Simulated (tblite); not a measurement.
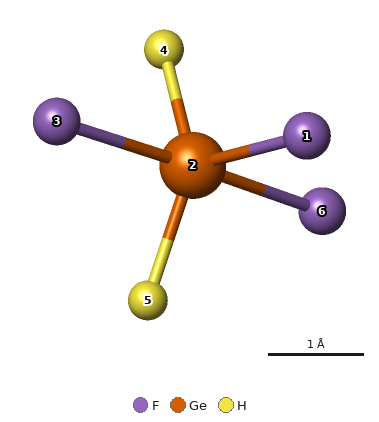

Fig. 1: The structure (ball-and-stick view, seen at a tilt; atoms are numbered from 1 in the order of the input). Sticks mark near contacts. Bond lengths as drawn: F–Ge 1.76 to 1.92 Å and Ge–H 1.50 Å.

GeH2F3 (charge −1): frequency calculation

GeH2F3, charge −1, computed with GFN2-xTB harmonic vibrations, gas phase (tblite 0.8.0).

Input file
```
{"job": {"kind": "ir", "xc": "GFN2-xTB", "basis": "xTB"}, "charge": -1, "multiplicity": 1}
F     -1.108527     1.289188    -0.096775
Ge    -0.226875    -0.236587    -0.039326
F      1.458853     0.680393    -0.046454
H      0.041322    -0.686281     1.364358
H      0.075090    -0.771036    -1.405103
F     -1.861746    -1.241311    -0.029454
```

The first line tells a small driver script what to run in tblite; the rest is the geometry in Å.

Launched with:
```bash
OMP_NUM_THREADS=1 python <driver script> task.json out
```

The program's output
```
mode    cm-1     km/mol
  1      95.9     12.34
  2     181.1     38.59
  3     212.2      0.58
  4     312.7    363.46
  5     319.7      0.31
  6     423.7    128.56
  7     438.8    111.31
  8     578.3    214.75
  9     833.8      0.01
 10     854.4    168.14
 11    1870.8     90.89
 12    1936.9    864.22
ZPE 48.201  H(298)-E 67.420  G(298)-E -29.557 kJ/mol  S 325.27 J/(mol K)
```

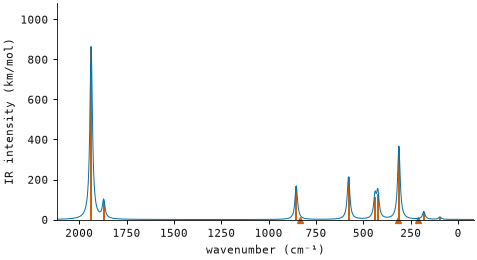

Fig. 2: Harmonic infrared spectrum, unscaled: sticks (degenerate modes added up, dark ones marked on the axis) with a Lorentzian envelope of 16 cm⁻¹ full width, scaled to the tallest stick. 12 modes from 96 to 1937 cm⁻¹, none imaginary. The strongest line is at 1937 cm⁻¹ (864 km/mol). All modes, in cm⁻¹ (km/mol): 96 (12.3), 181 (39), 212 (0.6), 313 (363), 320 (0.3), 424 (129), 439 (111), 578 (215), 834 (0.0), 854 (168), 1871 (91), 1937 (864).

Key numbers

- outcome: converged
- total energy: −476.6434 eV
- zero-point energy: 11.5200 kcal/mol
- hardware: 1 CPU thread, shared host
- peak memory: 0.51 GiB

Time and hardware: the GFN2-xTB harmonic vibrations run behind this (6 atoms in its input) took 0.12 s of wall time on one thread of Arm Neoverse V1. The machine was shared, so the time is rough.
